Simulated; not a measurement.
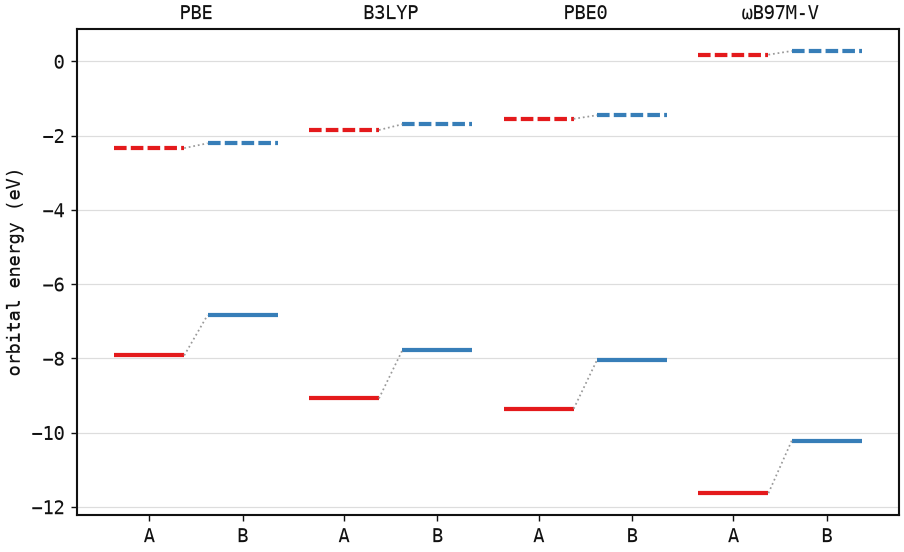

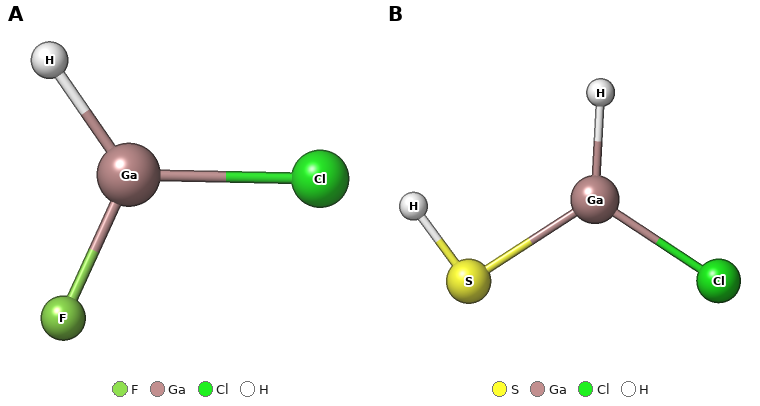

One change: A, GaHClF (SMILES [F][GaH][Cl]), becomes B, GaH₂SCl (SMILES [SH][GaH][Cl]). F on Ga is replaced by SH. HOMO (solid) and LUMO (dashed) computed in def2-TZVPP at PBE0-D4/def2-TZVP geometries, both minima by their frequencies, gas phase. Empty levels above zero depend strongly on the basis.

**What does the change do to HOMO and LUMO?**

PBE: the HOMO rises by 1.09 eV, the LUMO rises by 0.13 eV, and the separation goes from 5.59 to 4.63 eV. B3LYP: the HOMO rises by 1.30 eV, the LUMO rises by 0.15 eV, and the separation goes from 7.23 to 6.09 eV. PBE0: the HOMO rises by 1.32 eV, the LUMO rises by 0.10 eV, and the separation goes from 7.81 to 6.59 eV. ωB97M-V: the HOMO rises by 1.42 eV, the LUMO rises by 0.10 eV, and the separation goes from 11.81 to 10.50 eV.

**Do the functionals agree on the effect?**

They agree on the direction for both levels; the HOMO shift lies between 1.09 and 1.42 eV and the LUMO shift between 0.10 and 0.15 eV, while the separations themselves differ by up to 6.2 eV between functionals.
